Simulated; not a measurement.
# CaBO3: one candidate of a structure search

Aim: relax a trial structure of CaBO3 and see where it ends.

Computed with an electronic-structure code (DFT PBE, scalar-relativistic, plane waves, PAW, unless a step's input says otherwise).

**1. The structure to begin with**

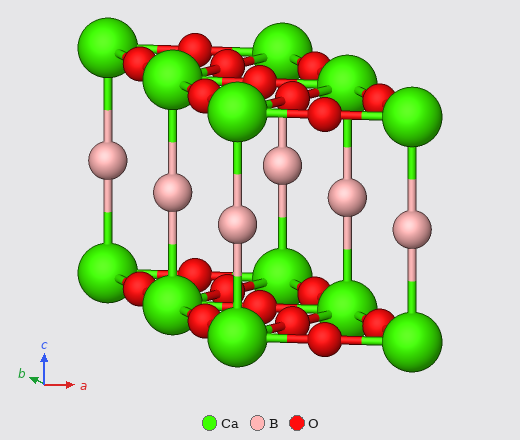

The starting structure, seen slightly off an axis (calcium green, boron pink, oxygen red). 1×2×1 cells are drawn. Atoms on the faces are drawn again on the opposite ones.

Coordinates:

```
Ca B O
1.0
     3.94840    0.00000    0.00000
    -1.97420    3.41941    0.00000
     0.00000    0.00000    5.13272
Ca B O
1 1 3
Direct
  0.00000 0.00000 0.00000
  0.00000 0.00000 0.50000
  0.50000 0.00000 0.00000
  0.00000 0.50000 0.00000
  0.50000 0.50000 0.00000
```

A structure generator made this guess: random cell by space group and Wyckoff sites (P6/mmm, No. 191). The dimensions are guesses.

**2. The guess as it stands, on a coarse mesh**

input.yaml reads:

```yaml
crystal:
  lattice:
    - [3.9484002, 0.0, 0.0]
    - [-1.9742001, 3.41941488, 0.0]
    - [0.0, 0.0, 5.13271834]
  atoms:
    - { symbol: Ca, position: [0.0, 0.0, 0.0] }
    - { symbol: B, position: [0.0, 0.0, 0.5] }
    - { symbol: O, position: [0.5, 0.0, 0.0] }
    - { symbol: O, position: [0.0, 0.5, 0.0] }
    - { symbol: O, position: [0.5, 0.5, 0.0] }
basis:
  ecutwfc: 420
kpoints:
  mp_grid: { grid: [6, 6, 4] }
hamiltonian:
  xc: pbe
scf:
  occupations: { method: gaussian, width: 0.1 }
  lower_state_search: "off"
output:
  forces: true
  stress: true
  eigenvalues: true
```

Started as:

```bash
> dft run input.yaml --threads 1 --pin off --max-ram 2048MiB --backend cpu --events-out ev --progress --plain --runs-dir out
```

Log (excerpt; [...] marks lines left out):

```text
Warning: RAYON_NUM_THREADS=1 ignored (pool sized by the plan → 1); use --threads N
[...]
Pseudopotentials: kind: paw
Pseudopotential: Ca, paw, valence charge 10, recommended cutoff 420 eV (normal), Ca.paw
Pseudopotential: B, paw, valence charge 3, recommended cutoff 420 eV (normal), B.paw
Pseudopotential: O, paw, valence charge 6, recommended cutoff 420 eV (normal), O.paw
Functional definition: PBE
[...]
Crystal: 5 atoms, lattice volume = 69.298 Å³
Basis set: ecut = 420 eV, 1385 PW (Γ), exchange–correlation on 54×54×72 points (8 copies of the dense FFT grid, shifted against one another)
Bands: 21, of which v1, the nominal top of the filled ones, is band 16 counted from 1 (15 counted from 0)
Symmetry: 24 space group operations
Space group: P6/mmm (ITA 191), of the structure as read, at distance tolerance 4.1e-5 Å
k-points: 21 of 144
[...]
SCF iter   1: F=—  HF=-3660.476337 eV  |F-HF|=—  |Δ(HF+E_count)|=         —  Δρ=1.80e-2  dr2=6.48e-1  ethr=1.77e-3  ⟨swp⟩=6.1  Hψ=2183  notcnv=0
[...]
SCF iter  10: F=-3660.415694 eV  HF=-3660.415694 eV  |F-HF|=8.05e-8  |Δ(HF+E_count)|=   1.09e-7  Δρ=7.05e-6  dr2=9.27e-8  ethr=3.23e-10  ⟨swp⟩=6.0  Hψ=1739  notcnv=0
[...]
SCF converged after 10 iterations
Free energy (F): -3660.415694 eV
[...]
E sigma→0 (E₀):  -3660.405790 eV
Entropy (-TS):   -0.019809 eV (-3.962 meV/atom)
Fermi energy:    4.224562 eV
[...]
--- Forces (eV/Å), atoms counted from 1 ---
  atom   1  Ca     0.00000000     0.00000000     0.00000000
  atom   2  B      0.00000000    -0.00000000     0.00000000
  atom   3  O      0.00000000    -0.00000000     0.00000000
  atom   4  O      0.00000000     0.00000000     0.00000000
  atom   5  O      0.00000000     0.00000000     0.00000000
[...]
--- Stress (GPa, compression-positive) ---
       56.555783       0.000000       0.000000
       -0.000000      56.555783       0.000000
        0.000000       0.000000       3.568291
  P = ⅓ Tr σ = 38.8933 GPa (388.933 kbar)
--- Band table (eV; the first three rows and the last of 21) ---
  k-point 0: bands = ["-31.8011", "-15.5501", "-13.8163", "-13.8163", "-13.1606", "-11.4888", "-11.4888", "-3.2262", "-1.8510", "0.1662", "2.0743", "2.0743", "3.5830", "3.5830", "5.3534", "5.5176", "5.9775", "5.9775", "7.5344", "7.5344", "11.6333"]
[...]
```

Run time: 0.89 s. Hardware: 1 thread of AMD EPYC 9R45 (Zen 5), shared host; peak memory 0.37 GiB.

From the probe: pressure 38.9 GPa, largest force 0.00 eV/Å, gap on this mesh none (metal). A guess like this is first relaxed loosely on the coarse mesh.

**3. A loose first relaxation**

Changes to input.yaml since step 2:

```diff
@@ -24 +24,6 @@
   eigenvalues: true
+relax:
+  adjacent_minimum: "off"
+  f_tol: 0.04
+  max_steps: 70
+  cell: { stress_tol: 0.4 }
```

Started as:

```bash
> dft run input.yaml --threads 1 --pin off --max-ram 2048MiB --backend cpu --events-out ev --progress --plain --runs-dir out
```

Log:

```text
Warning: RAYON_NUM_THREADS=1 ignored (pool sized by the plan → 1); use --threads N
Engine: dft, x86_64-unknown-linux-gnu
[... 5 set-up lines as earlier in the session ...]
  parameter kappa = 0.804
  parameter beta = 0.06672455060314922
  exchange = pbe_x(kappa = kappa, mu = beta*pi^2/3)
  correlation = pbe_c(beta = beta)
Crystal: 5 atoms, lattice volume = 69.298 Å³
Basis set: ecut = 420 eV, 1385 PW (Γ), exchange–correlation on 54×54×72 points (8 copies of the dense FFT grid, shifted against one another)
Bands: 21, of which v1, the nominal top of the filled ones, is band 16 counted from 1 (15 counted from 0)
[... 2 set-up lines as earlier in the session ...]
k-points: 21 of 144
Non-local potential: Ca, projectors of the file, l = 0: 3, l = 1: 2, l = 2: 2
Non-local potential: B, projectors of the file, l = 0: 2, l = 1: 2, l = 2: 1
Non-local potential: O, projectors of the file, l = 0: 2, l = 1: 2, l = 2: 1
PAW form: soft (Blöchl's): semilocal exchange-correlation on the pseudo side does not see the compensation charge
PAW one-centre angular grid: Ca, 110 points (default); XC on 64 Gauss nodes
PAW one-centre angular grid: B, 110 points (default); XC on 64 Gauss nodes
PAW one-centre angular grid: O, 110 points (default); XC on 64 Gauss nodes
Initial density: superposition of atomic densities (neutral atoms: chi_scale 0, normalization atom), corrected by the library's trained network
Initial wavefunctions: pseudopotential atomic-orbital guess
Functional: x = pbe(κ = 0.804, μ = 0.2195149727645171), c = pbe(β = 0.06672455060314922)
SCF iter   1: F=—  HF=-3660.476337 eV  |F-HF|=—  |Δ(HF+E_count)|=         —  Δρ=1.80e-2  dr2=6.48e-1  ethr=1.77e-3  ⟨swp⟩=6.1  Hψ=2183  notcnv=0
preconditioner: auto → LDOS  [metal: Δε(μ)=0.049 eV  Ē_g=11.680 eV  σ=0.100 eV  W_gap=0.27  n_scr=20 (ndim 8)  ℏωp=24.0 eV  f_vac=0.055  D(μ)=1.68/eV (n_scr^D=8)  β→1.0]
SCF iter   2: F=—  HF=-3660.689851 eV  |F-HF|=—  |Δ(HF+E_count)|=   2.14e-1  Δρ=5.40e-2  dr2=4.80e0  ethr=1.77e-3  ⟨swp⟩=2.4  Hψ=807  notcnv=0  defer=14  recentre
SCF iter   3: F=—  HF=-3660.427748 eV  |F-HF|=—  |Δ(HF+E_count)|=   2.62e-1  Δρ=8.51e-3  dr2=1.66e-1  ethr=1.77e-3  ⟨swp⟩=2.0  Hψ=685  notcnv=0  defer=10
SCF iter   4: F=—  HF=-3660.415546 eV  |F-HF|=—  |Δ(HF+E_count)|=   1.22e-2  Δρ=4.54e-3  dr2=2.10e-2  ethr=5.34e-4  ⟨swp⟩=2.0  Hψ=648  notcnv=0  defer=13
SCF iter   5: F=—  HF=-3660.416719 eV  |F-HF|=—  |Δ(HF+E_count)|=   1.17e-3  Δρ=3.22e-3  dr2=1.48e-2  ethr=6.77e-5  ⟨swp⟩=1.1  Hψ=457  notcnv=0  defer=13
SCF iter   6: F=—  HF=-3660.415777 eV  |F-HF|=—  |Δ(HF+E_count)|=   9.43e-4  Δρ=6.11e-4  dr2=6.04e-4  ethr=4.79e-5  ⟨swp⟩=1.3  Hψ=434  notcnv=0  defer=13
SCF iter   7: F=—  HF=-3660.415763 eV  |F-HF|=—  |Δ(HF+E_count)|=   1.39e-5  Δρ=1.71e-4  dr2=5.30e-5  ethr=1.95e-6  ⟨swp⟩=1.3  Hψ=434  notcnv=0  defer=13
SCF iter   8: F=—  HF=-3660.415694 eV  |F-HF|=—  |Δ(HF+E_count)|=   6.83e-5  Δρ=3.39e-5  dr2=8.45e-7  ethr=1.71e-7  ⟨swp⟩=2.0  Hψ=523  notcnv=0  defer=13
SCF iter   9: F=—  HF=-3660.415695 eV  |F-HF|=—  |Δ(HF+E_count)|=   1.21e-7  Δρ=2.59e-5  dr2=1.10e-6  ethr=2.73e-9  ⟨swp⟩=2.0  Hψ=551  notcnv=0  defer=13
SCF iter  10: F=-3660.415694 eV  HF=-3660.415694 eV  |F-HF|=8.03e-8  |Δ(HF+E_count)|=   1.09e-7  Δρ=7.04e-6  dr2=9.25e-8  ethr=3.23e-10  ⟨swp⟩=6.1  Hψ=1742  notcnv=0
SCF 1 converged in 10 iterations: F = -3660.415694 eV  dr2 = 9.25e-8
relax step   1: F+E_penalty+E_count = -3660.41569432 eV  Δ(F+E_penalty+E_count) = +0.000e0 eV  max|allowed force component| = 7.075e-30 eV/Å  Δτ_max = 0.0000 Å  P = +38.893 GPa  Ω = 69.298 Å³  (10 SCF iters, dr2 threshold 1.00e-7 eV, accepted)
Crystal: 5 atoms, lattice volume = 76.981 Å³
Basis set: ecut = 420 eV, 1481 PW (Γ), exchange–correlation on 54×54×72 points (8 copies of the dense FFT grid, shifted against one another)
Initial density: handed on by an earlier stage of this run
Initial wavefunctions: those handed on with the density
iter 1 solved again at ethr=6.24e-4 eV; its pass at ethr=3.10e-3 eV (dr2=1.93e-1 eV) is discarded
SCF iter   1: F=—  HF=-3662.243445 eV  |F-HF|=—  |Δ(HF+E_count)|=         —  Δρ=1.52e-2  dr2=1.94e-1  ethr=6.24e-4  ⟨swp⟩=1.0  Hψ=2503  notcnv=0
preconditioner: auto → LDOS  [insulator: Δε(μ)=0.117 eV  Ē_g=10.955 eV  σ=0.100 eV  W_gap=0.57  n_scr=20 (ndim 8)  ℏωp=22.8 eV  f_vac=0.170  D(μ)=2.81/eV (n_scr^D=22)  ε∞_Penn≈5.3  β→1.0]
SCF iter   2: F=—  HF=-3662.183198 eV  |F-HF|=—  |Δ(HF+E_count)|=   6.02e-2  Δρ=9.14e-3  dr2=6.09e-2  ethr=6.24e-4  ⟨swp⟩=2.4  Hψ=977  notcnv=0  defer=2
SCF iter   3: F=—  HF=-3662.178248 eV  |F-HF|=—  |Δ(HF+E_count)|=   4.95e-3  Δρ=1.85e-3  dr2=2.49e-3  ethr=1.96e-4  ⟨swp⟩=2.8  Hψ=933  notcnv=0  defer=14
SCF iter   4: F=—  HF=-3662.178384 eV  |F-HF|=—  |Δ(HF+E_count)|=   1.35e-4  Δρ=3.63e-4  dr2=1.00e-4  ethr=8.02e-6  ⟨swp⟩=1.3  Hψ=475  notcnv=0  defer=14
SCF iter   5: F=—  HF=-3662.178350 eV  |F-HF|=—  |Δ(HF+E_count)|=   3.37e-5  Δρ=1.04e-4  dr2=1.18e-5  ethr=3.23e-7  ⟨swp⟩=2.0  Hψ=736  notcnv=0  defer=14
SCF iter   6: F=—  HF=-3662.178350 eV  |F-HF|=—  |Δ(HF+E_count)|=   3.27e-7  Δρ=2.60e-5  dr2=7.09e-7  ethr=3.80e-8  ⟨swp⟩=1.1  Hψ=447  notcnv=0  defer=14
SCF iter   7: F=-3662.178350 eV  HF=-3662.178350 eV  |F-HF|=4.45e-9  |Δ(HF+E_count)|=   1.24e-7  Δρ=3.22e-6  dr2=9.15e-9  ethr=1.61e-9  ⟨swp⟩=7.1  Hψ=1882  notcnv=0
SCF 2 converged in 7 iterations: F = -3662.178350 eV  dr2 = 9.15e-9
relax step   2: F+E_penalty+E_count = -3662.17835033 eV  Δ(F+E_penalty+E_count) = -1.763e0 eV  max|allowed force component| = 6.784e-30 eV/Å  Δτ_max = 0.0000 Å  P = +18.688 GPa  Ω = 76.981 Å³  energy of the carried Pulay correction = -2.038e-2 eV  (7 SCF iters, dr2 threshold 5.00e-7 eV, accepted)
Crystal: 5 atoms, lattice volume = 84.991 Å³
Basis set: ecut = 420 eV, 1667 PW (Γ), exchange–correlation on 54×54×72 points (8 copies of the dense FFT grid, shifted against one another)
iter 1 solved again at ethr=5.86e-4 eV; its pass at ethr=3.10e-3 eV (dr2=1.82e-1 eV) is discarded
SCF iter   1: F=—  HF=-3662.989549 eV  |F-HF|=—  |Δ(HF+E_count)|=         —  Δρ=1.33e-2  dr2=1.82e-1  ethr=5.86e-4  ⟨swp⟩=1.0  Hψ=2508  notcnv=0
preconditioner: auto → LDOS  [metal: Δε(μ)=0.095 eV  Ē_g=10.629 eV  σ=0.100 eV  W_gap=0.49  n_scr=20 (ndim 8)  ℏωp=21.7 eV  f_vac=0.194  D(μ)=1.80/eV (n_scr^D=8)  β→1.0]
SCF iter   2: F=—  HF=-3662.934960 eV  |F-HF|=—  |Δ(HF+E_count)|=   5.46e-2  Δρ=8.88e-3  dr2=6.02e-2  ethr=5.86e-4  ⟨swp⟩=2.6  Hψ=953  notcnv=0  defer=2
SCF iter   3: F=—  HF=-3662.926679 eV  |F-HF|=—  |Δ(HF+E_count)|=   8.28e-3  Δρ=1.89e-3  dr2=2.87e-3  ethr=1.94e-4  ⟨swp⟩=2.6  Hψ=939  notcnv=0  defer=15
SCF iter   4: F=—  HF=-3662.926534 eV  |F-HF|=—  |Δ(HF+E_count)|=   1.45e-4  Δρ=4.01e-4  dr2=1.44e-4  ethr=9.26e-6  ⟨swp⟩=2.2  Hψ=568  notcnv=0  defer=15
SCF iter   5: F=—  HF=-3662.926564 eV  |F-HF|=—  |Δ(HF+E_count)|=   2.94e-5  Δρ=1.12e-4  dr2=1.47e-5  ethr=4.65e-7  ⟨swp⟩=2.3  Hψ=712  notcnv=0  defer=15
SCF iter   6: F=—  HF=-3662.926564 eV  |F-HF|=—  |Δ(HF+E_count)|=   9.19e-7  Δρ=4.61e-5  dr2=2.18e-6  ethr=4.75e-8  ⟨swp⟩=1.0  Hψ=426  notcnv=0  defer=15
SCF iter   7: F=-3662.926564 eV  HF=-3662.926565 eV  |F-HF|=3.62e-8  |Δ(HF+E_count)|=   6.75e-8  Δρ=7.25e-6  dr2=6.02e-8  ethr=1.61e-9  ⟨swp⟩=7.4  Hψ=1933  notcnv=0
SCF 3 converged in 7 iterations: F = -3662.926564 eV  dr2 = 6.02e-8
relax step   3: F+E_penalty+E_count = -3662.92656448 eV  Δ(F+E_penalty+E_count) = -7.482e-1 eV  max|allowed force component| = 8.411e-30 eV/Å  Δτ_max = 0.0000 Å  P = +4.906 GPa  Ω = 84.991 Å³  energy of the carried Pulay correction = -3.908e-2 eV  (7 SCF iters, dr2 threshold 5.00e-7 eV, accepted)
[... 11 lines left out ...]
relax step   4: F+E_penalty+E_count = -3662.99537179 eV  Δ(F+E_penalty+E_count) = -6.881e-2 eV  max|allowed force component| = 7.724e-30 eV/Å  Δτ_max = 0.0000 Å  P = +0.779 GPa  Ω = 88.143 Å³  energy of the carried Pulay correction = -4.582e-2 eV  (6 SCF iters, dr2 threshold 5.00e-7 eV, accepted)
[... 10 lines left out ...]
relax step   5: F+E_penalty+E_count = -3662.99647018 eV  Δ(F+E_penalty+E_count) = -1.098e-3 eV  max|allowed force component| = 3.261e-30 eV/Å  Δτ_max = 0.0000 Å  P = +0.046 GPa  Ω = 88.715 Å³  energy of the carried Pulay correction = -4.696e-2 eV  (5 SCF iters, dr2 threshold 5.00e-7 eV, accepted)
[... 11 lines left out ...]
relax step   6: F+E_penalty+E_count = -3663.22225063 eV  Δ(F+E_penalty+E_count) = -2.258e-1 eV  max|allowed force component| = 2.003e-30 eV/Å  Δτ_max = 0.0000 Å  P = +3.218 GPa  Ω = 88.715 Å³  stress off target by 3.90e0 GPa  SCF on the basis re-selected at this cell (its energy is not comparable with the rows above)  (6 SCF iters)
[... 13 lines left out ...]
relax step   7: F+E_penalty+E_count = -3663.25519138 eV  Δ(F+E_penalty+E_count) = -3.294e-2 eV  max|allowed force component| = 7.547e-30 eV/Å  Δτ_max = 0.0000 Å  P = +0.878 GPa  Ω = 93.216 Å³  energy of the carried Pulay correction = -1.529e-2 eV  (7 SCF iters, dr2 threshold 5.00e-7 eV, accepted)
[... 12 lines left out ...]
relax step   8: F+E_penalty+E_count = -3663.25036280 eV  Δ(F+E_penalty+E_count) = +4.829e-3 eV  max|allowed force component| = 6.735e-30 eV/Å  Δτ_max = 0.0000 Å  P = -0.088 GPa  Ω = 95.235 Å³  energy of the carried Pulay correction = -2.401e-2 eV  (7 SCF iters, dr2 threshold 5.00e-7 eV, accepted)
Basis set: ecut = 420 eV, 1861 PW (Γ), exchange–correlation on 64×64×80 points (8 copies of the dense FFT grid, shifted against one another)
iter 1 solved again at ethr=1.15e-6 eV; its pass at ethr=3.10e-3 eV (dr2=3.58e-4 eV) is discarded
SCF iter   1: F=—  HF=-3663.276000 eV  |F-HF|=—  |Δ(HF+E_count)|=         —  Δρ=6.84e-4  dr2=8.84e-5  ethr=1.15e-6  ⟨swp⟩=2.9  Hψ=3197  notcnv=0
preconditioner: auto → LDOS  [insulator: Δε(μ)=0.280 eV  Ē_g=10.493 eV  σ=0.100 eV  W_gap=0.78  n_scr=20 (ndim 8)  ℏωp=20.5 eV  f_vac=0.197  D(μ)=1.30/eV (n_scr^D=2)  ε∞_Penn≈4.8  β→1.0]
SCF iter   2: F=—  HF=-3663.277728 eV  |F-HF|=—  |Δ(HF+E_count)|=   1.73e-3  Δρ=4.38e-4  dr2=2.02e-4  ethr=2.85e-7  ⟨swp⟩=2.0  Hψ=736  notcnv=0
SCF iter   3: F=—  HF=-3663.277708 eV  |F-HF|=—  |Δ(HF+E_count)|=   2.00e-5  Δρ=1.56e-4  dr2=3.79e-5  ethr=2.85e-7  ⟨swp⟩=2.0  Hψ=604  notcnv=0
SCF iter   4: F=—  HF=-3663.277703 eV  |F-HF|=—  |Δ(HF+E_count)|=   4.24e-6  Δρ=3.39e-5  dr2=1.10e-6  ethr=1.22e-7  ⟨swp⟩=1.0  Hψ=441  notcnv=0
SCF iter   5: F=—  HF=-3663.277705 eV  |F-HF|=—  |Δ(HF+E_count)|=   1.35e-6  Δρ=3.74e-6  dr2=1.30e-8  ethr=3.55e-9  ⟨swp⟩=2.0  Hψ=530  notcnv=0
SCF iter   6: F=-3663.277705 eV  HF=-3663.277705 eV  |F-HF|=5.09e-11  |Δ(HF+E_count)|=   2.34e-9  Δρ=3.49e-7  dr2=4.30e-11  ethr=1.03e-11  ⟨swp⟩=4.4  Hψ=1424  notcnv=0
SCF 9 converged in 6 iterations: F = -3663.277705 eV  dr2 = 4.30e-11
relax step   9: F+E_penalty+E_count = -3663.27770469 eV  Δ(F+E_penalty+E_count) = -2.734e-2 eV  max|allowed force component| = 7.997e-30 eV/Å  Δτ_max = 0.0000 Å  P = +0.041 GPa  Ω = 95.235 Å³  stress off target by 8.03e-2 GPa  SCF on the basis re-selected at this cell (its energy is not comparable with the rows above)  (6 SCF iters)
basis re-selected at this cell: Δ(F+E_penalty+E_count) = -2.734e-2 eV, ΔP = +0.129 GPa vs the last step (what re-selecting the basis moved, of the pressure what is left beyond the Pulay correction that the steps carried, after the strain that the cell walked since its last selection, with what the two solves' SCF thresholds leave and, on support functions, any second-order correction that the steps lacked; it is no measure of the basis error at this ecutwfc). The dense FFT grid was sized anew with the basis: this SCF ran on 32×32×40 points, the steps before it on 30×30×36, so part of this shift can come from that change (see relax.cell in the input reference). This SCF's stress stands 8.03e-2 GPa from its target on what of the cell is left free (relax.cell.stress_tol is 4.00e-1 GPa) and its largest allowed force component is 8.00e-30 eV/Å (relax.f_tol is 4.00e-2 eV/Å): within both
SCF converged after 6 iterations
Free energy (F): -3663.277705 eV
Harris-Foulkes:  -3663.277705 eV  (|F-HF|=5.09e-11)
Internal energy: -3663.271192 eV  (E = F + TS)
E sigma→0 (E₀):  -3663.274448 eV
Entropy (-TS):   -0.006513 eV (-1.303 meV/atom)
Fermi energy:    1.338806 eV
--- Per-component energies (eV) ---
  E_band       = -272.871168
  E_kinetic    = 819.526951
  E_local      = -2981.577649  (includes V_loc(G=0)·N_el)
  E_nonlocal   = 227.302184
  E_hartree    = 1154.429302
  E_xc         = -380.785925
  E_vxc        = -478.270389  (∫ρ·V_xc dr)
  E_paw        = -1406.400314  (= ΣΔE_a)
  E_vpaw       = -168.717432  (= ΣTr[D̂ρ^β])
  E_aug_tail   = 0.006730  (compensation charges beyond the density's cutoff)
  E_ewald      = -1095.772472
  E_smearing   = -0.006513  (= −TS)
  E_closure    = -0.000000  (closes the sum)
  Σ components = -3663.277705   (vs F -3663.277705, Δ=0.00e0)
--- Forces (eV/Å), atoms counted from 1 ---
  atom   1  Ca     0.00000000    -0.00000000     0.00000000
  atom   2  B      0.00000000    -0.00000000     0.00000000
  atom   3  O      0.00000000     0.00000000     0.00000000
  atom   4  O     -0.00000000     0.00000000     0.00000000
  atom   5  O      0.00000000    -0.00000000     0.00000000
  max |Σ_I F_I| component: 4.21e-30 eV/Å
--- Stress (GPa, compression-positive) ---
        0.020933       0.000000       0.000000
        0.000000       0.020933      -0.000000
        0.000000      -0.000000       0.080280
  P = ⅓ Tr σ = 0.0407 GPa (0.407 kbar)
--- Band table (eV; the first three rows and the last of 21) ---
  k-point 0: bands = ["-35.7045", "-17.0610", "-16.8815", "-16.8815", "-16.2339", "-13.8939", "-13.8939", "-4.3300", "-3.2160", "-1.1331", "-0.8997", "-0.8997", "1.1387", "1.1387", "2.0849", "2.3351", "2.6579", "2.6579", "3.3007", "3.3007", "8.2018"]
  k-point 1: bands = ["-35.7045", "-17.0641", "-16.8813", "-16.8813", "-16.2330", "-13.8938", "-13.8938", "-4.2693", "-3.2147", "-0.9609", "-0.8907", "-0.8907", "1.1283", "1.1283", "1.6919", "2.0853", "2.5578", "2.5578", "3.2978", "3.2978", "8.6048"]
  k-point 2: bands = ["-35.7045", "-17.0673", "-16.8811", "-16.8811", "-16.2321", "-13.8936", "-13.8936", "-4.2084", "-3.2139", "-0.8820", "-0.8820", "-0.6852", "1.0083", "1.1177", "1.1177", "2.0853", "2.4628", "2.4628", "3.2955", "3.2955", "9.0666"]
  k-point 20: bands = ["-35.6970", "-17.6136", "-17.6136", "-17.0564", "-14.1373", "-14.1373", "-13.8747", "-3.7979", "-1.2920", "-1.2437", "-1.2437", "-0.4923", "-0.4923", "0.9011", "0.9011", "1.1486", "1.2512", "2.3231", "2.3231", "2.3601", "9.8563"]
--- Relaxed structure (7 steps of the walk, 7 accepted, 2 SCFs on fresh bases) ---
  F+E_penalty+E_count = -3663.27770469 eV   max|allowed force component| = 7.997e-30 eV/Å   (the final SCF, on the basis selected at the relaxed cell)
  cell:  # Å, volume = 95.2355 Å³
    - [4.500190377630879, -5.4306223588926505e-33, -4.936929417175137e-34]
    - [-2.2500951888154397, 3.897279188894628, 1.2507926255978579e-17]
    - [-6.4177557669015185e-34, 1.877504332344329e-17, 5.430082666979721]
  atoms:
    - { symbol: Ca, position: [2.571565091445325e-34, 1.4955213427184313e-34, 0.0] }
    - { symbol: B, position: [-1.925929944387236e-34, 0.0, 0.49999999999999994] }
    - { symbol: O, position: [0.5, -1.5032584733272051e-34, 0.0] }
    - { symbol: O, position: [-2.7755575615628914e-17, 0.49999999999999994, 0.0] }
    - { symbol: O, position: [0.5, 0.49999999999999994, 0.0] }
```

It took 7.8 s on 1 thread of AMD EPYC 9R45 (Zen 5), shared host; peak memory 0.4 GiB.

Relaxation path:

| step | energy from step 1 (eV/cell) | largest force component (eV/Å) | pressure (GPa) | volume (Å³) |
| --- | --- | --- | --- | --- |
| 1 | 0.0000 | 0.0000 | 38.89 | 69.30 |
| 2 | -1.7627 | 0.0000 | 18.69 | 76.98 |
| 3 | -2.5109 | 0.0000 | 4.91 | 84.99 |
| 4 | -2.5797 | 0.0000 | 0.78 | 88.14 |
| 5 | -2.5808 | 0.0000 | 0.05 | 88.71 |
| 6 | -2.8066 | 0.0000 | 3.22 | 88.71 |
| 7 | -2.8395 | 0.0000 | 0.88 | 93.22 |
| 8 | -2.8347 | 0.0000 | -0.09 | 95.24 |
| 9 | -2.8620 | 0.0000 | 0.04 | 95.24 |

Step 1 is the start. Steps 6, 9 each repeat the geometry before them on a plane-wave basis chosen anew, so the energy can jump there without any move. The walk judges its steps with a correction for the finite basis (Pulay term) that this column leaves out, so accepted steps can climb here and lower ones be refused.

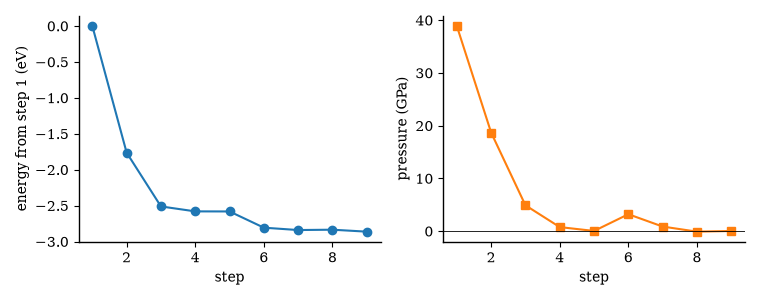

Energy and pressure along the relaxation.

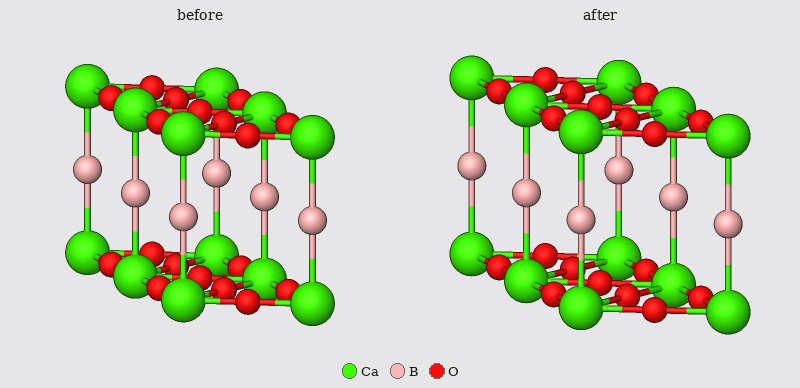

The structure before (left) and after (right) the relaxation, drawn at the same scale.

|  | before | after | change |
| --- | --- | --- | --- |
| a (Å) | 3.948 | 4.500 | +14.0 % |
| b (Å) | 3.948 | 4.500 | +14.0 % |
| c (Å) | 5.133 | 5.430 | +5.8 % |
| volume (Å³/atom) | 13.86 | 19.05 | +37.4 % |
| shortest distance (Å) | 1.974 | 2.250 | +14.0 % |
| space group (0.01 Å) | P6/mmm | P6/mmm | same |

The run keeps the 24 symmetry operations of the start, so it could not have lowered the symmetry.

(Part 1 of 2 ends here.)
